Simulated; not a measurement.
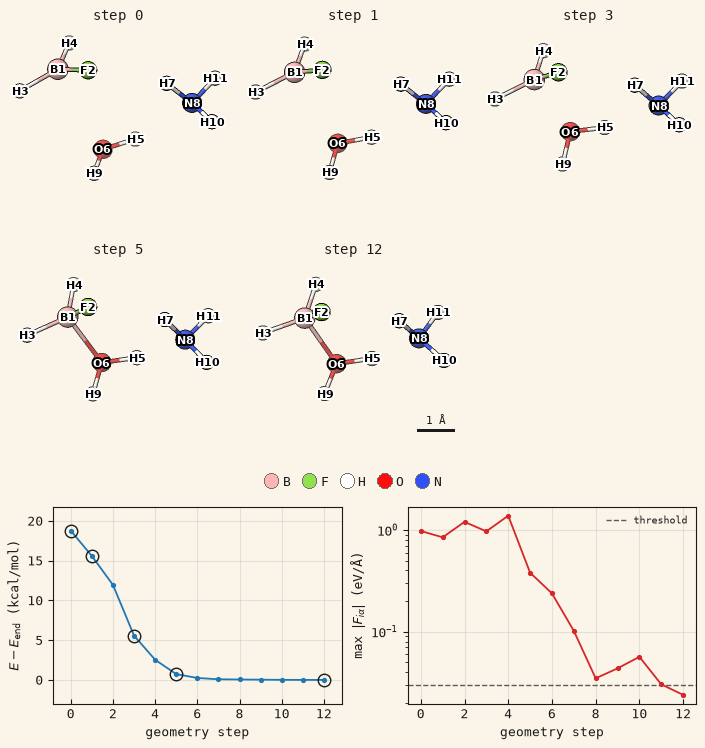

Frames of a relaxation of BNH7OF, marked on the history of the run. A ball-and-stick model, seen at a tilt.

The run was meant to prepare an end point of a later path (reaction) calculation, from a guessed geometry; whether the relaxed structure still is that end point isn't judged here.

Computed with UKS B3LYP/def2-SVP.

Input
```yaml
crystal:
  periodic: [false, false, false]
  atoms:
    - { symbol: B, position_ang: [0.30484, -1.955733, -0.298829] }
    - { symbol: F, position_ang: [0.720764, -1.261045, 0.805465] }
    - { symbol: H, position_ang: [1.164629, -2.389589, -1.020505] }
    - { symbol: H, position_ang: [-0.870573, -2.189982, -0.388134] }
    - { symbol: H, position_ang: [-0.28187, 0.877517, -1.082935] }
    - { symbol: O, position_ang: [0.058688, 0.358877, -1.832376] }
    - { symbol: H, position_ang: [-0.114249, 0.634236, 1.489227] }
    - { symbol: "N", position_ang: [-0.515469, 1.501274, 1.12874] }
    - { symbol: H, position_ang: [0.994973, 0.598654, -1.854196] }
    - { symbol: H, position_ang: [0.0044, 2.268567, 1.55671] }
    - { symbol: H, position_ang: [-1.466134, 1.557325, 1.496734] }
magnetization:
  spin_polarized: true
basis:
  gaussian: { orbitals: def2-SVP }
hamiltonian:
  xc: b3lyp
relax:
  f_tol: 0.03
  max_steps: 50
```

Launched with:
```bash
dft run input.yaml --threads 2 --pin off --max-ram 3072MiB --backend cpu --events-out ev --progress --plain --runs-dir out
```

What happens along the run?

Answer. The atom that moves furthest after the best rigid fit is O6 (0.70 Å). Largest moves by element: O 0.70 Å, H 0.63 Å, B 0.55 Å, N 0.26 Å, F 0.23 Å. Near-neighbour distances that change, for instance: B1–O6 2.787 → 1.627 Å, H5–O6 0.973 → 1.038 Å, B1–F2 1.369 → 1.412 Å, B1–H3 1.203 → 1.222 Å. New bonds form: B1–O6 (2.79 → 1.63 Å). Bond angles that change, for instance: H3–B1–H4 125.7° → 117.3°, H5–O6–H9 103.0° → 107.7°, F2–B1–H3 116.7° → 113.2°. After 12 geometry steps the energy has fallen by 18.8 kcal/mol. The largest force component goes from 0.98 to 0.024 eV/Å. From step 0 to 1: O6 moves most (0.20 Å), energy −3.19 kcal/mol. From step 1 to 3: O6 moves most (0.38 Å), energy −10.0 kcal/mol. From step 3 to 5: H10 moves most (0.18 Å), energy −4.84 kcal/mol. From step 5 to 12: H4 moves most (0.21 Å), energy −0.73 kcal/mol.

Cost: the B3LYP/def2-SVP relaxation behind this (11 atoms in its input) needed 40 s of wall time on 2 threads of Arm Neoverse V1, with a peak memory of 0.22 GiB. The host was shared with other jobs. The program was a development build.
